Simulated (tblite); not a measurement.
# Single-point calculation of CH4F2NSi

System: CH4F2NSi, multiplicity 2.
Method: IPEA1-xTB, R-SCC, ddCOSMO solvent (tblite 0.8.0).

The geometry comes from this level: PBE0-D4/def2-TZVP.

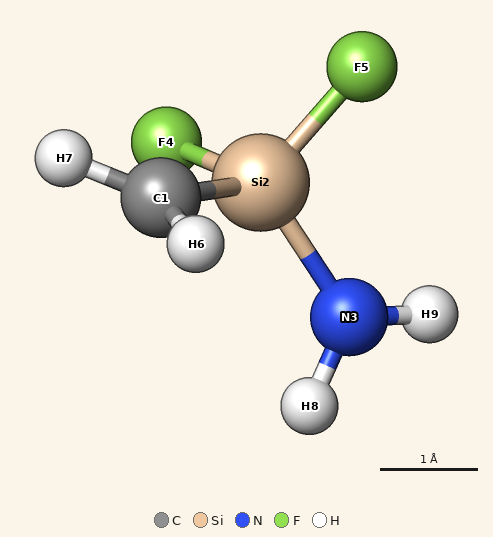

Figure 1. The structure (ball-and-stick view, seen at a tilt; atoms are numbered from 1 in the order of the input). Bond lengths as drawn: C–H 1.08 Å, C–Si 1.82 Å, F–Si 1.59 Å, H–N 1.01 Å and N–Si 1.69 Å.

Input (calc.py)
```python
"""IPEA1-xTB single point"""
import json
import numpy as np
from tblite.interface import Calculator
from tblite.interface import symbols_to_numbers

symbols = list(map(str, np.loadtxt("input.xyz", skiprows=2, usecols=0, dtype=str, ndmin=1)))
numbers = np.array(symbols_to_numbers(symbols))
positions = np.loadtxt("input.xyz", skiprows=2, usecols=(1, 2, 3), ndmin=2) / 0.529177210903

calc = Calculator("IPEA1-xTB", numbers, positions, charge=0, uhf=1)
calc.add("ddX-solvation", 1.5, "cosmo")
res = calc.singlepoint()

print(f"total energy: {res.get('energy') * 627.5095:.8f} kcal/mol")
eps = np.atleast_2d(res.get("orbital-energies")) * 27.211386
occ = np.atleast_2d(res.get("orbital-occupations"))
filled = occ.sum(axis=0) if eps.shape[0] == 1 else occ[0]
homo = np.nonzero(filled > 0.5)[0].max()
print(f"HOMO {eps[0, homo]:.4f} eV")
if homo + 1 < eps.shape[1]:
    print(f"LUMO {eps[0, homo + 1]:.4f} eV, gap {eps[0, homo + 1] - eps[0, homo]:.4f} eV")
mu = res.get("dipole") * 2.541746
print(f"|mu|: {np.linalg.norm(mu):.4f} D, components " + " ".join(f"{c:.4f}" for c in mu))
q = res.get("charges")
print("Charges:", " ".join(f"{s}{i + 1}={c:+.4f}" for i, (s, c) in enumerate(zip(symbols, q))))
out = {k: np.asarray(res.get(k)).tolist() for k in ("energy", "gradient", "charges", "dipole", "orbital-energies", "orbital-occupations")}
out.update(symbols=symbols, positions=(positions * 0.529177210903).tolist())
json.dump(out, open("results.json", "w"))
```

File input.xyz
```
9

C     -0.763100     1.160900    -0.667300
Si     0.513100    -0.062600    -0.222300
N      0.040900    -1.027100     1.079700
F      0.867500    -0.865400    -1.552600
F      1.891100     0.605000     0.209000
H     -1.341000     1.694200     0.079700
H     -0.975600     1.430100    -1.696400
H     -0.863600    -1.465700     1.112900
H      0.719500    -1.515700     1.640200
```

Hardware: 1 thread of Intel Xeon (Granite Rapids), 192 GiB of memory available, shared host.

Command:
```bash
python calc.py
```

Output
```
------------------------------------------------------------
  cycle        total energy    energy error   density error
------------------------------------------------------------
      1     -21.03629325978  -2.1214444E+01   6.1265952E-01
      2     -21.23627631573  -1.9998306E-01   3.3979154E-01
      3     -21.20325350854   3.3022807E-02   2.0457772E-01
      4     -21.29559101669  -9.2337508E-02   3.0484953E-02
      5     -21.29866690480  -3.0758881E-03   8.9454059E-03
      6     -21.29878866534  -1.2176054E-04   1.4667779E-03
      7     -21.29879150243  -2.8370818E-06   5.4559810E-04
      8     -21.29879148720   1.5221357E-08   3.5219875E-04
      9     -21.29879183440  -3.4719130E-07   2.9917916E-05
     10     -21.29879183605  -1.6502888E-09   8.0676236E-06
------------------------------------------------------------

 total:                                   0.087 sec
total energy: -13365.19421564 kcal/mol
HOMO -9.7536 eV
LUMO -5.2212 eV, gap 4.5325 eV
|mu|: 3.4872 D, components -2.9677 -0.6724 1.7033
Charges: C1=-0.0544 Si2=+0.3670 N3=-0.3303 F4=-0.2110 F5=-0.2032 H6=+0.0437 H7=+0.0422 H8=+0.1733 H9=+0.1727
```

Key numbers

```json
{"quantity": "outcome", "value": "converged"}
{"quantity": "total energy", "value": "−21.298792 hartree"}
{"quantity": "basis functions", "value": "37"}
{"quantity": "largest force", "value": "0.957 eV/Å"}
{"quantity": "dipole moment", "value": "3.49 D"}
{"quantity": "peak memory", "value": "0.11 GiB"}
```

Settings noted for this run: epsilon. Also noted for this run: no spin polarisation.

The tblite run behind this (9 atoms in its input) took 0.18 s on one thread of Intel Xeon 6975P-C (Granite Rapids). The machine was shared with other jobs, which can slow a run.
